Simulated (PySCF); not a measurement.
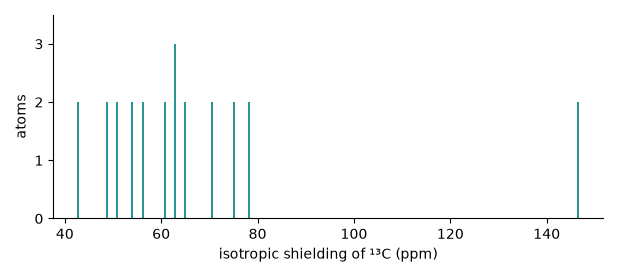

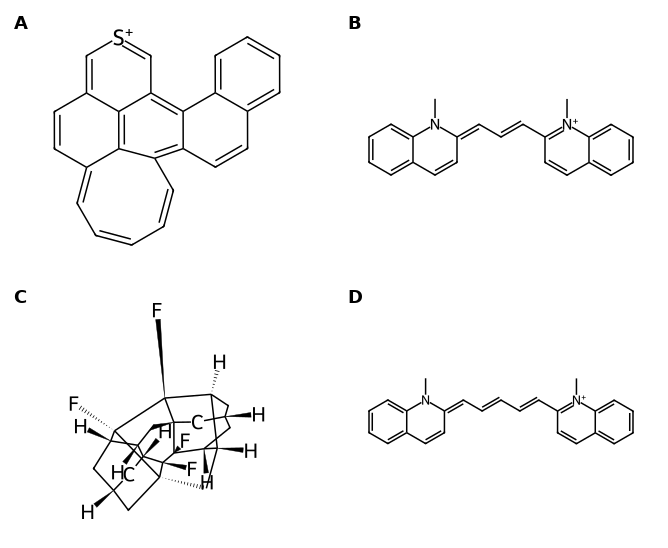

The sticks are computed shieldings of one of the molecules, for one fixed geometry (GFN2-xTB) with near-equal lines merged to their mean. Low shielding means a high chemical shift. Method: GIAO KT3/pcSseg-1 NMR shielding, non-relativistic, gas phase (PySCF 2.14.0).

Question: Match the spectrum to a structure.

Answer: D, `CN1/C(=C/C=C/C=C/c2ccc3ccccc3[n+]2C)C=Cc2ccccc21`. Its 25 C atoms give lines at 42.8 (2 atoms), 48.7 (2 atoms), 50.8 (2 atoms), 53.9 (2 atoms), 56.3 (2 atoms), 60.8 (2 atoms), 62.9 (3 atoms), 64.9 (2 atoms), 70.6 (2 atoms), 75.2 (2 atoms), 78.2 (2 atoms), 146.5 (2 atoms) ppm.

Timing: 4 timed runs behind this (KT3/pcSseg-1 NMR shielding; inputs of 41 to 50 atoms) needed 57 s to 1.7 min of wall time each, on 2 threads of Arm Neoverse N1 or Intel Xeon at 2.7 GHz. The hosts were shared, so the times are rough.
